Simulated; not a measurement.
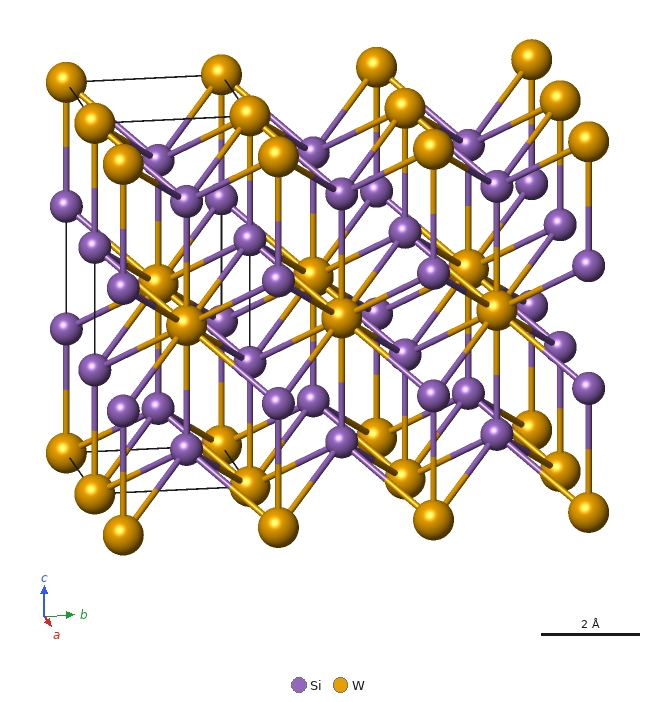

Figure 1. The structure (ball-and-stick view of the cell 2 times as large as that of the calculation, set on its symmetry axes, repeated 2 × 3 × 1, seen slightly off an axis).

WSi₂: single-point calculation

- system: WSi₂ (I4/mmm, 3 atoms in the cell)
- method: DFT, PBE, all-electron LAPW, Dirac equation with spin-orbit coupling

It belongs to a series of runs on one base structure; here: spin-orbit coupling on, LAPW.

Input
```yaml
crystal:
  lattice:
    - [-1.6144470994, 1.6144470994, 3.9338689186]
    - [1.6144470994, -1.6144470994, 3.9338689186]
    - [1.6144470994, 1.6144470994, -3.9338689186]
  atoms:
    - { symbol: Si, position: [0.3345181044, 0.3345181044, 0.0] }
    - { symbol: Si, position: [0.6654818956, 0.6654818956, 0.0] }
    - { symbol: W, position: [0.0, 0.0, 0.0] }
kpoints:
  mp_grid: { grid: [16, 16, 16] }
  band_path:
    path:
      - [0.0, 0.0, 0.0]
      - [0.0, 0.0, 0.5]
      - [0.25, 0.25, 0.25]
      - [0.0, 0.5, 0.0]
      - [0.0, 0.0, 0.0]
      - [0.5, 0.5, -0.5]
      - [0.2921063773, 0.7078936227, -0.2921063773]
      - [-0.2921063773, 0.2921063773, 0.2921063773]
      - [0.0, 0.0, 0.0]
    npoints: 8
scf:
  occupations: { method: fermi_dirac, width: 0.05 }
hamiltonian:
  xc: pbe
  pseudopotentials: { kind: all_electron, lapw: { basis_error: 0.0005 } }
output:
  forces: true
  stress: true
  eigenvalues: true
magnetization:
  noncollinear: true
  spin_orbit: true
```

Launch command:
```bash
dft run input.yaml --threads 1 --pin off --max-ram 3072MiB --backend cpu --events-out ev --progress --plain --runs-dir out
```

Log
```
LAPW: plane waves up to 8.229 Å⁻¹, error target 5.0e-4 eV per atom; Dirac's equation on spinors; Si in spheres of 1.153 Å, 12 of its electrons in bands; W in spheres of 1.476 Å, 38 of its electrons in bands (how accurate: hamiltonian.pseudopotentials.lapw.basis_error, Limitations)
Engine: dft, aarch64-unknown-linux-gnu
Pseudopotentials: kind: all_electron
Pseudopotential: Si, LAPW, valence charge 12, lapw/all_electron/dirac/gaussian/Si, Dirac's equation, gaussian nucleus
Pseudopotential: W, LAPW, valence charge 38, lapw/all_electron/dirac/gaussian/W, Dirac's equation, gaussian nucleus
Functional definition: PBE
  parameter kappa = 0.804
  parameter beta = 0.06672455060314922
  exchange = pbe_x(kappa = kappa, mu = beta*pi^2/3)
  correlation = pbe_c(beta = beta)
non-collinear run that drives no moment, with spin-orbit: no starting moment large enough to seed its density (crystal.atoms[].spin), no starting occupations that ask for one, no magnetisation constraint and no magnetic field, so the semilocal B_xc is pinned to zero
name one with --spill-dir DIR, on a local disk that has 904.4 MiB free on top of a fifth of its size, which is kept free (a 1 TiB disk: 205.69 GiB free)
with nothing else changed it takes a maximum of at least 3.40 GiB, with nothing to spare, and 3.74 GiB leaves up to a tenth: --max-ram 3.74GiB where that set the maximum, else more of the term that did, and with no share typed, where 3.74 GiB is over 0.88 of the host's memory or its container's limit, a share of 0.88 or more that holds the maximum too (--max-ram-frac F), where one does; The budget is ten elevenths of this run's memory maximum, which was set by `override`, `--max-ram`. Only more of that lifts it, as far as the next of its terms, where there is one: `probe`, the memory found free on the host or within its container's limit (plus what this process already holds); `hard-limit-fraction`, `--max-ram-frac`'s share of the host's memory or its container's limit, at most the whole. Or run on fewer --threads (every phase holds memory for each worker), or reduce the deck (k-points, bands, cutoff, basis.xc_grid; a resume cannot: its deck is fixed); --dry-run prints the memory plan (there is none under scf.eigensolver.kind: dense, nor of a phonons: deck that is refused for the q-mesh of its integrals; under relax.cell it leaves out what runs after the relaxation; the manual's page Python interface lists what else it leaves out, under The engine at run.memory_plan())
```

Outcome

```csv
quantity,value
outcome,refused by the program
space group (tolerance 0.01 Å),I4/mmm (139)
hardware,"1 thread of Arm Neoverse V1, 24 GiB of memory available, shared host"
```

The program refused the input: “memory limit exceeded: the `scf loop` phase needs 3.40 GiB against the run's memory maximum of 3.00 GiB; largest carriers: full-potential states 1.80 GiB, wavefunctions 0.73 GiB, full-potential basis 0.44 GiB, unmodelled-tail allowance 0.28 GiB, full-potential band sums 0.10 GiB …”

Cost: the run behind this (3 atoms in its input) lasted 1.4 s of wall time on one thread of Arm Neoverse V1. The machine was shared, and the program was a development build.
